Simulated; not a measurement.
# Thickness series of a HfB2/SiC/ZrB2 junction, part 2 of 6

How fast does the current through HfB2/SiC/ZrB2 fall with each added layer? The lower electrode is HfB2 AlB2(0001), the upper one ZrB2 AlB2(0001); the barrier is SiC zinc blende(111) (whole bilayers). In the first transport cell, after relaxation, the nearest pair of electrode and barrier is B–Si at 2.93 Å, along the normal, too long for a bond, at the lower face and B–Si at 2.77 Å, at a slant, too long for a bond, at the upper one. A gap without bonds adds to the barrier. All share a net of side 3.15 Å, which strains the lower electrode by +0.0 %, the upper one by -0.9 % and the barrier by +1.7 %, against typed lattice constants near PBE's. The first steps treat the bulk electrodes alone.

PBE DFT, plane waves, PAW files (the session's first sound run).

So far: The starting structure; Layer spacing of the electrode, electrode HfB2 AlB2(0001); The strained electrode, electrode ZrB2 AlB2(0001).

## Step 4: Relaxation

System of this step: HfB2/SiC/ZrB2. The cell holds 18 atoms: 2 Hf, 8 B, 3 C, 3 Si and 2 Zr. Cell: a = 3.150 Å, b = 3.150 Å, c = 34.417 Å, α = 90.0°, β = 90.0°, γ = 120.0°. Vacuum lies along c.

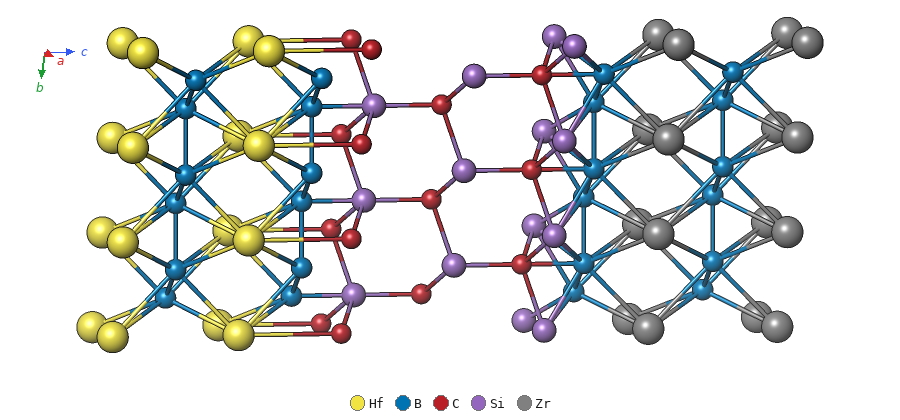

The cell of this step (hafnium yellow, boron blue, carbon red, silicon purple, zirconium grey). 1×3×1 cells are drawn. Some periodic images of atoms are drawn too.

Tunnelling depends exponentially on distance, so the interfaces are relaxed first. A short slab in vacuum serves: only the barrier and the layers next to it are taken over, and later cells can add or drop layers in the barrier's middle. The dipole correction removes the field that unlike faces would set up across the vacuum.

Input file input.yaml:

```yaml
crystal:
  lattice:
    - [3.15, 0.0, 0.0]
    - [-1.575, 2.7279800219, 0.0]
    - [0.0, 0.0, 34.4169591671]
  atoms:
    - { symbol: Hf, position: [0.0, 0.0, 0.2324435451] }
    - { symbol: B, position: [0.33333333, 0.66666667, 0.2831452934] }
    - { symbol: B, position: [0.66666667, 0.33333333, 0.2831452934] }
    - { symbol: Hf, position: [0.0, 0.0, 0.3338470416] }
    - { symbol: B, position: [0.33333333, 0.66666667, 0.3845487899] }
    - { symbol: B, position: [0.66666667, 0.33333333, 0.3845487899] }
    - { symbol: C, position: [0.0, 0.0, 0.4165097774] }
    - { symbol: Si, position: [0.33333333, 0.66666667, 0.4346590794] }
    - { symbol: C, position: [0.33333333, 0.66666667, 0.4891069854] }
    - { symbol: Si, position: [0.66666667, 0.33333333, 0.5072562874] }
    - { symbol: C, position: [0.66666667, 0.33333333, 0.5617041934] }
    - { symbol: Si, position: [0.0, 0.0, 0.5798534954] }
    - { symbol: B, position: [0.33333333, 0.66666667, 0.6118144828] }
    - { symbol: B, position: [0.66666667, 0.33333333, 0.6118144828] }
    - { symbol: Zr, position: [0.0, 0.0, 0.6637284735] }
    - { symbol: B, position: [0.33333333, 0.66666667, 0.7156424642] }
    - { symbol: B, position: [0.66666667, 0.33333333, 0.7156424642] }
    - { symbol: Zr, position: [0.0, 0.0, 0.7675564549] }
kpoints:
  mp_grid: { grid: [8, 8, 1] }
scf:
  occupations: { method: fermi_dirac, width: 0.1 }
  max_iter: 150
hamiltonian:
  xc: pbe
efield:
  axis: 3
  dipole_correction: true
relax:
  f_tol: 0.04
  max_steps: 60
output:
  forces: true
```

Started as:

```
dft run input.yaml --threads 4 --pin off --max-ram 10240MiB --backend cpu --events-out ev --progress --plain --runs-dir out
```

Numbers of over 12 decimals in the logs are rounded to 6 here.

The log of the run:

```text
[...]
Crystal: 18 atoms, lattice volume = 295.750 Å³
Basis set: ecut = 420 eV, 5719 PW (Γ), exchange–correlation on 48×48×480 points (8 copies of the dense FFT grid, shifted against one another)
Bands: 80, of which v1, the nominal top of the filled ones, is band 62 counted from 1 (61 counted from 0)
Symmetry: 6 space group operations
[...]
k-points: 10 of 64 (time reversal used)
[...]
SCF iter   1: F=—  HF=-43714.260005 eV  |F-HF|=—  |Δ(HF+E_count)|=         —  Δρ=1.45e-2  dr2=5.93e1  ethr=1.77e-3  p=0.026 e·Å  D=1.57e-2 V/Å  ΔV_dip=-0.54 eV  dr2_dipole=7.52e1  V_vac-E_F(+/−)=5.01/5.56 eV  ⟨swp⟩=8.2  Hψ=4126  notcnv=0  defer=18
efield: sawtooth ramp at fractional position 0.9500 (placed from the atoms, in the widest stretch of the axis that holds none; the zero of the levels goes with the place), width 0.1000; the density the first Hamiltonian is built on has a dipole p = 0.026 e·Å; the dipole correction subtracts the counter field D = 1.57e-2 V/Å, which shifts the + side's vacuum level by -0.54 eV against the − side's; the planar-averaged density in the ramp window peaks in size at 2.0e-4 e/Å³
[...]
SCF iter   2: F=—  HF=-43713.778278 eV  |F-HF|=—  |Δ(HF+E_count)|=   4.82e-1  Δρ=4.50e-3  dr2=7.76e-1  ethr=1.77e-3  p=0.013 e·Å  D=7.74e-3 V/Å  ΔV_dip=-0.27 eV  dr2_dipole=6.84e-1  V_vac-E_F(+/−)=4.63/4.90 eV  ⟨swp⟩=3.1  Hψ=1176  notcnv=0  defer=29
[...]
SCF iter   7: F=-43713.747532 eV  HF=-43713.747541 eV  |F-HF|=8.48e-6  |Δ(HF+E_count)|=   9.58e-7  Δρ=2.78e-5  dr2=9.95e-6  ethr=3.23e-8  p=0.007 e·Å  D=4.07e-3 V/Å  ΔV_dip=-0.14 eV  dr2_dipole=2.09e-6  V_vac-E_F(+/−)=4.46/4.60 eV  ⟨swp⟩=5.3  Hψ=3100  notcnv=0
WARN: efield: at this solve's end the planar-averaged density reaches 1.31e-5 e/Å³ inside the ramp window [0.9209, 0.0791] (bound 1e-5 e/Å³); the window's nearer edge stands 5.28 Å from this solve's nearest atom along the axis. Its work functions, free energy, forces, stress, dipole, levels and responses can be off, and this figure does not tell by how much. A short vacuum, a low `basis.ecutwfc` or `basis.ecutrho_ratio` and negative occupations (`scf.occupations.method`) can put density there. See the manual's quickstart, § The vacuum guard
SCF 1 converged in 7 iterations: F = -43713.747532 eV  dr2 = 9.95e-6
[...]
relax step   1: F+E_penalty+E_count = -43713.74753237 eV  Δ(F+E_penalty+E_count) = +0.000e0 eV  max|allowed force component| = 7.894e0 eV/Å  Δτ_max = 0.0000 Å  (7 SCF iters, dr2 threshold 4.00e-5 eV, accepted)
[...]
SCF iter   1: F=—  HF=-43715.969611 eV  |F-HF|=—  |Δ(HF+E_count)|=         —  Δρ=1.55e-2  dr2=4.54e0  ethr=3.10e-3  p=0.007 e·Å  D=4.07e-3 V/Å  ΔV_dip=-0.14 eV  dr2_dipole=1.34e-1  V_vac-E_F(+/−)=4.50/4.64 eV  ⟨swp⟩=4.8  Hψ=2325  notcnv=0  defer=18
efield: sawtooth ramp at fractional position 0.9500 (handed on by an earlier solve), width 0.1000; the density the first Hamiltonian is built on has a dipole p = 0.007 e·Å; the dipole correction subtracts the counter field D = 4.07e-3 V/Å, which shifts the + side's vacuum level by -0.14 eV against the − side's; the planar-averaged density in the ramp window peaks in size at 1.4e-5 e/Å³
[...]
SCF iter   2: F=—  HF=-43715.825394 eV  |F-HF|=—  |Δ(HF+E_count)|=   1.44e-1  Δρ=1.25e-2  dr2=2.10e0  ethr=3.10e-3  p=0.011 e·Å  D=6.49e-3 V/Å  ΔV_dip=-0.22 eV  dr2_dipole=2.12e-2  V_vac-E_F(+/−)=4.37/4.60 eV  ⟨swp⟩=3.0  Hψ=1470  notcnv=0  defer=29
[...]
SCF iter   6: F=-43715.532396 eV  HF=-43715.532474 eV  |F-HF|=7.82e-5  |Δ(HF+E_count)|=   3.95e-5  Δρ=7.57e-5  dr2=5.79e-5  ethr=8.06e-8  p=0.008 e·Å  D=4.74e-3 V/Å  ΔV_dip=-0.16 eV  dr2_dipole=2.61e-5  V_vac-E_F(+/−)=4.48/4.64 eV  ⟨swp⟩=4.4  Hψ=3669  notcnv=0
[...]
SCF 2 converged in 6 iterations: F = -43715.532396 eV  dr2 = 5.79e-5
relax step   2: F+E_penalty+E_count = -43715.53239632 eV  Δ(F+E_penalty+E_count) = -1.785e0 eV  max|allowed force component| = 4.454e0 eV/Å  Δτ_max = 0.1953 Å  (6 SCF iters, dr2 threshold 1.00e-4 eV, accepted)
SCF iter   1: F=—  HF=-43718.002805 eV  |F-HF|=—  |Δ(HF+E_count)|=         —  Δρ=1.84e-2  dr2=5.37e0  ethr=3.10e-3  p=0.008 e·Å  D=4.74e-3 V/Å  ΔV_dip=-0.16 eV  dr2_dipole=1.87e0  V_vac-E_F(+/−)=4.61/4.77 eV  ⟨swp⟩=5.3  Hψ=2648  notcnv=0  defer=20
[...]
SCF iter   8: F=-43717.418642 eV  HF=-43717.418654 eV  |F-HF|=1.24e-5  |Δ(HF+E_count)|=   1.18e-5  Δρ=3.76e-5  dr2=1.42e-5  ethr=5.09e-8  p=0.009 e·Å  D=5.22e-3 V/Å  ΔV_dip=-0.18 eV  dr2_dipole=8.27e-7  V_vac-E_F(+/−)=4.51/4.69 eV  ⟨swp⟩=5.1  Hψ=2749  notcnv=0
[...]
SCF 3 converged in 8 iterations: F = -43717.418642 eV  dr2 = 1.42e-5
relax step   3: F+E_penalty+E_count = -43717.41864181 eV  Δ(F+E_penalty+E_count) = -1.886e0 eV  max|allowed force component| = 2.836e0 eV/Å  Δτ_max = 0.1947 Å  (8 SCF iters, dr2 threshold 1.00e-4 eV, accepted)
[... from here on, the SCF cycles and remarks between the steps are left out ...]
relax step   4: F+E_penalty+E_count = -43718.43173806 eV  Δ(F+E_penalty+E_count) = -1.013e0 eV  max|allowed force component| = 1.284e0 eV/Å  Δτ_max = 0.1948 Å  (7 SCF iters, dr2 threshold 1.00e-4 eV, accepted)
relax step   5: F+E_penalty+E_count = -43719.12507051 eV  Δ(F+E_penalty+E_count) = -6.933e-1 eV  max|allowed force component| = 1.101e0 eV/Å  Δτ_max = 0.2000 Å  (7 SCF iters, dr2 threshold 1.00e-4 eV, accepted)
relax step   6: F+E_penalty+E_count = -43719.77129916 eV  Δ(F+E_penalty+E_count) = -6.462e-1 eV  max|allowed force component| = 1.133e0 eV/Å  Δτ_max = 0.1947 Å  (7 SCF iters, dr2 threshold 1.00e-4 eV, accepted)
relax step   7: F+E_penalty+E_count = -43720.31285690 eV  Δ(F+E_penalty+E_count) = -5.416e-1 eV  max|allowed force component| = 1.045e0 eV/Å  Δτ_max = 0.2000 Å  (7 SCF iters, dr2 threshold 1.00e-4 eV, accepted)
relax step   8: F+E_penalty+E_count = -43720.65774489 eV  Δ(F+E_penalty+E_count) = -3.449e-1 eV  max|allowed force component| = 4.806e-1 eV/Å  Δτ_max = 0.2000 Å  (7 SCF iters, dr2 threshold 1.00e-4 eV, accepted)
relax step   9: F+E_penalty+E_count = -43720.81249304 eV  Δ(F+E_penalty+E_count) = -1.547e-1 eV  max|allowed force component| = 2.327e-1 eV/Å  Δτ_max = 0.2000 Å  (7 SCF iters, dr2 threshold 4.88e-5 eV, accepted)
relax step  10: F+E_penalty+E_count = -43720.79013774 eV  Δ(F+E_penalty+E_count) = +2.236e-2 eV  max|allowed force component| = 7.696e-1 eV/Å  Δτ_max = 0.1612 Å  (9 SCF iters, dr2 threshold 1.14e-5 eV, rejected (line search))
relax step  11: F+E_penalty+E_count = -43720.83540501 eV  Δ(F+E_penalty+E_count) = -2.291e-2 eV  max|allowed force component| = 1.539e-1 eV/Å  Δτ_max = 0.0781 Å  (10 SCF iters, accepted)
relax step  12: F+E_penalty+E_count = -43720.84487158 eV  Δ(F+E_penalty+E_count) = -9.467e-3 eV  max|allowed force component| = 3.819e-2 eV/Å  Δτ_max = 0.0622 Å  (7 SCF iters, dr2 threshold 5.55e-6 eV, accepted)
[...]
SCF iter   4: F=-43720.844875 eV  HF=-43720.844875 eV  |F-HF|=7.64e-8  |Δ(HF+E_count)|=   5.01e-9  Δρ=3.11e-6  dr2=9.12e-8  ethr=8.06e-11  p=0.004 e·Å  D=2.73e-3 V/Å  ΔV_dip=-0.09 eV  dr2_dipole=4.05e-11  V_vac-E_F(+/−)=4.54/4.63 eV  ⟨swp⟩=3.4  Hψ=3321  notcnv=0
[...]
SCF 13 converged in 4 iterations: F = -43720.844875 eV  dr2 = 9.12e-8
relax step  13: F+E_penalty+E_count = -43720.84487468 eV  Δ(F+E_penalty+E_count) = -3.101e-6 eV  max|allowed force component| = 3.830e-2 eV/Å  Δτ_max = 0.0000 Å  (4 SCF iters, accepted)
SCF converged after 4 iterations
Free energy (F): -43720.844875 eV
[...]
Internal energy: -43720.614528 eV  (E = F + TS)
E sigma→0 (E₀):  -43720.729701 eV
Entropy (-TS):   -0.230347 eV (-12.797 meV/atom)
Fermi energy:    7.765014 eV
Dipole field:    D = 0.002726 V/Å  (p = 0.004455 e·Å, saw-weighted, corrected)
Work function:   Φ+ = 4.5402 eV (in doubt: plateau slope 1.5e-2 eV/Å)   Φ− = 4.6341 eV (in doubt: plateau slope 1.5e-2 eV/Å)
Levels:          The Fermi level and band energies are counted from a zero that moves with the ramp; work functions are not
Vacuum region:   at the solve's end the planar-averaged density reaches 1.36e-4 e/Å³ inside the ramp window [0.9209, 0.0791] (bound 1e-5 e/Å³)
[...]
--- Forces (eV/Å), atoms counted from 1 ---
  atom   1  Hf     0.00000000     0.00000000    -0.02041986
  atom   2  B     -0.00000000     0.00000000    -0.00200496
  atom   3  B      0.00000000    -0.00000000     0.00830740
  atom   4  Hf    -0.00000000     0.00000000    -0.01681909
  atom   5  B     -0.00000000     0.00000000    -0.01752046
  atom   6  B      0.00000000    -0.00000000     0.01126060
  atom   7  C     -0.00000000     0.00000000     0.03829347
  atom   8  Si     0.00000000    -0.00000000    -0.02866243
  atom   9  C     -0.00000000     0.00000000    -0.01195075
  atom  10  Si     0.00000000    -0.00000000     0.01441589
  atom  11  C     -0.00000000     0.00000000    -0.01453621
  atom  12  Si     0.00000000    -0.00000000     0.03113120
  atom  13  B     -0.00000000     0.00000000    -0.00208609
  atom  14  B      0.00000000    -0.00000000     0.00364760
  atom  15  Zr     0.00000000    -0.00000000    -0.00695882
  atom  16  B     -0.00000000     0.00000000     0.00684706
  atom  17  B      0.00000000    -0.00000000     0.01776695
  atom  18  Zr     0.00000000    -0.00000000    -0.01081248
  max |Σ_I F_I| component: 1.01e-4 eV/Å
--- Relaxed structure (13 steps of the walk, 12 accepted, 0 SCFs on fresh bases) ---
  F+E_penalty+E_count = -43720.84487468 eV   max|allowed force component| = 3.830e-2 eV/Å
  atoms:
    - { symbol: Hf, position: [0, 0, 0.200266] }
    - { symbol: B, position: [0.333333, 0.666667, 0.249184] }
    - { symbol: B, position: [0.666667, 0.333333, 0.249160] }
    - { symbol: Hf, position: [0, 0, 0.300479] }
    - { symbol: B, position: [0.333333, 0.666667, 0.348434] }
    - { symbol: B, position: [0.666667, 0.333333, 0.348430] }
    - { symbol: C, position: [0, 0, 0.423357] }
    - { symbol: Si, position: [0.333333, 0.666667, 0.433523] }
    - { symbol: C, position: [0.333333, 0.666667, 0.491708] }
    - { symbol: Si, position: [0.666667, 0.333333, 0.508194] }
    - { symbol: C, position: [0.666667, 0.333333, 0.564651] }
    - { symbol: Si, position: [0, 0, 0.583405] }
    - { symbol: B, position: [0.333333, 0.666667, 0.643989] }
    - { symbol: B, position: [0.666667, 0.333333, 0.645485] }
    - { symbol: Zr, position: [0, 0, 0.695741] }
    - { symbol: B, position: [0.333333, 0.666667, 0.747311] }
    - { symbol: B, position: [0.666667, 0.333333, 0.747220] }
    - { symbol: Zr, position: [0, 0, 0.796431] }
```

It took 2.2 min on 4 threads of Arm Neoverse N1, shared host; peak memory 0.93 GiB.

Step by step:

```csv
step,energy less that of the first step (eV),largest force component (eV/Å)
1,0.0000,7.8943
2,-1.7849,4.4539
3,-3.6711,2.8364
4,-4.6842,1.2838
5,-5.3775,1.1009
6,-6.0238,1.1335
7,-6.5653,1.0453
8,-6.9102,0.4806
9,-7.0650,0.2327
10,-7.0426,0.7696
11,-7.0879,0.1539
12,-7.0973,0.0382
13,-7.0973,0.0383
```

Relaxation step 10 was tried and not accepted.

The run keeps the 6 symmetry operations that it works with, so distortions that break them were not tested.

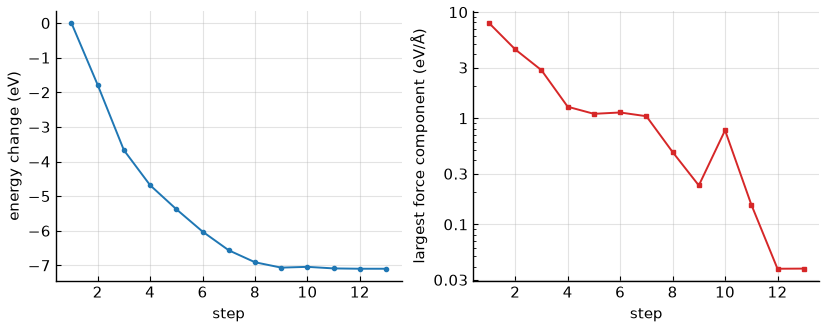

Energy and largest force along the relaxation.

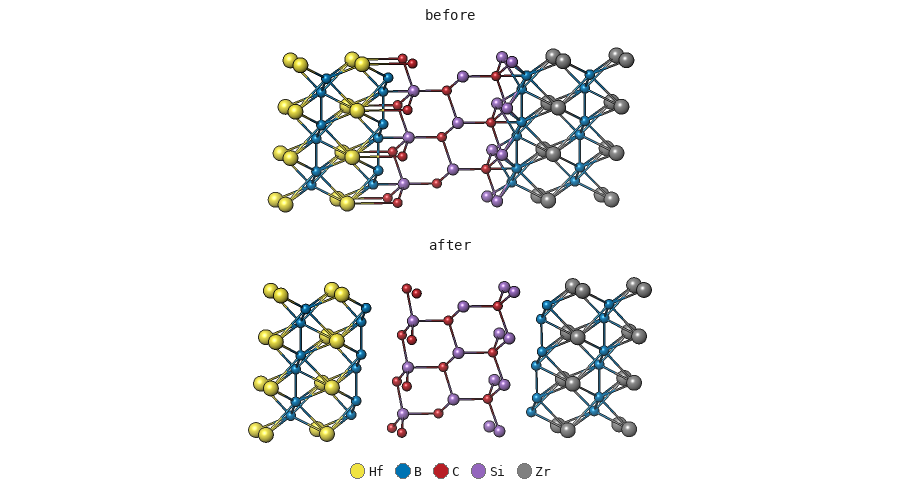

The structure before and after the relaxation, drawn at the same scale. Bonds to atoms that aren't drawn are left out.

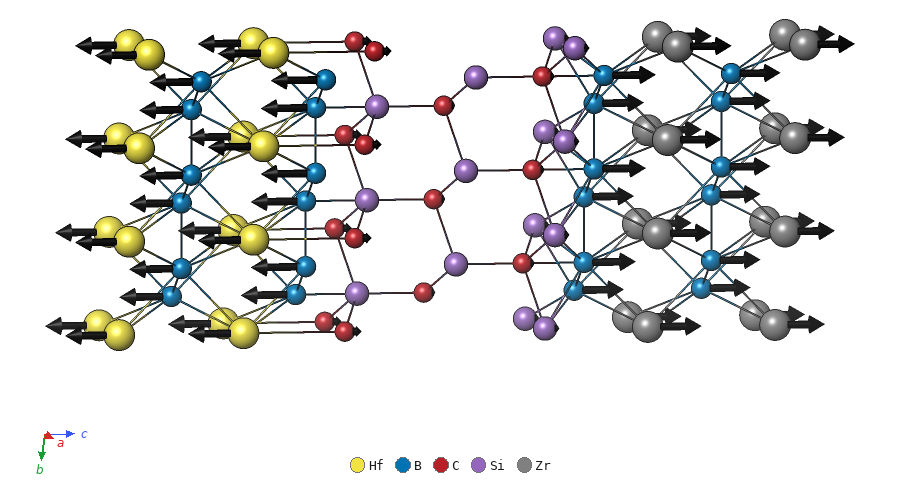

Displacements in the relaxation, scaled; the longest in the cell stands for 1.24 Å. 1×3×1 cells are drawn. Some periodic images of atoms are drawn too.

The atoms that moved most (Å):

```csv
atom,dx,dy,dz,length
B6,0.000,0.000,-1.243,1.243
B5,0.000,0.000,-1.243,1.243
B3,0.000,0.000,-1.170,1.170
B2,0.000,0.000,-1.169,1.169
B14,0.000,0.000,1.159,1.159
Hf4,0.000,0.000,-1.148,1.148
Hf1,0.000,0.000,-1.107,1.107
B13,0.000,0.000,1.107,1.107
```

Numbers from this step:

```
free energy  : -43720.8449 eV
Fermi energy : 7.765 eV
```

The largest force component on a free atom ends at 0.038 eV/Å. At one or more of this run's solves the program warned of density in the dipole ramp over its bound, where dipole, forces and levels can be off.

(Continued in part 3 of 6.)

[Logs are printed without paths, hosts, clocks, repeated set-up lines and the standing remarks that a program may print on its own settings, such as how far it seeks lower states.]

[Hosts, paths, dates, database ids (printed as entryN), source tags and the programs' standing remarks are cut or masked in the printed files.]
